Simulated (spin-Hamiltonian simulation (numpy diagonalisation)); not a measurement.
# EPR of low-spin Co²⁺ as the crystal turns

Each point is a computed resonance of low-spin Co²⁺ at 9.4 GHz for one direction of the field in the zx plane; larger points absorb more strongly. Spin S = 1/2; g⊥ = 2.3280 and g∥ = 2.0304; A(⁵⁹Co) = 122, 141 and 211 MHz along x, y and z.

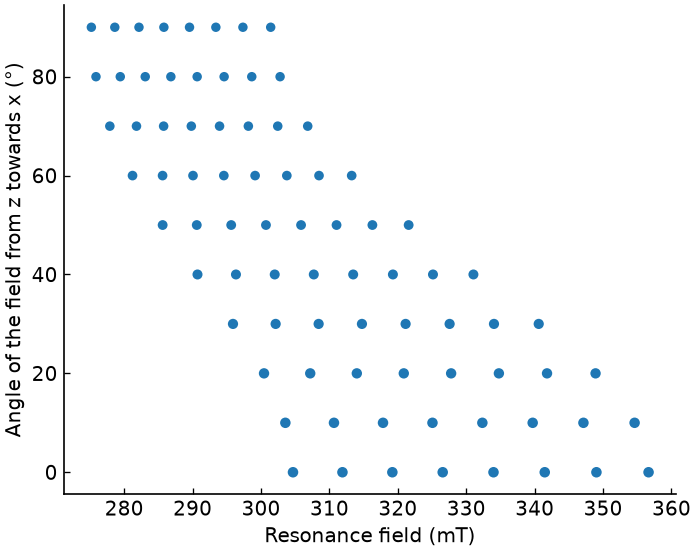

The ⁵⁹Co nucleus, with spin 7/2, splits the resonance into eight. With the field along z the lines run from 304.7 to 356.6 mT, so |A| = g μ_B ΔB/h = 211 MHz for a mean step of 7.43 mT. With the field along x the lines run from 275.2 to 301.4 mT, so |A| = g μ_B ΔB/h = 122 MHz for a mean step of 3.74 mT.
